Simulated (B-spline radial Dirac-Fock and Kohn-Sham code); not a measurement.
Neutral protactinium, configuration [Rn] 5f3 7s2, which is not the ground configuration. Method: Dirac–Fock ΔSCF (average of configuration, Fermi nucleus, Breit and QED terms, no correlation) (computed with a B-spline radial atomic code). Open shells are averaged over j.

Predict the main features of the following plot. Bars give the relaxation, Breit and QED contributions (eV) to the binding energies of the deepest subshells, counted from the Koopmans value, on an axis that is logarithmic beyond ±1 eV.

For 1s (bound by 112.59 keV) relaxation contributes −106 eV, the Breit interaction −462 eV and QED −246 eV, so Breit is the largest correction there. For 3d5/2 the three are −38.3 eV, −5.4 eV and 0.25 eV. Relaxation is largest in size for 1s.

The computed plot:

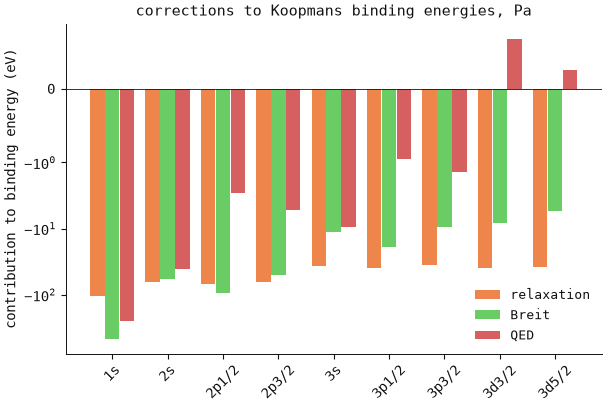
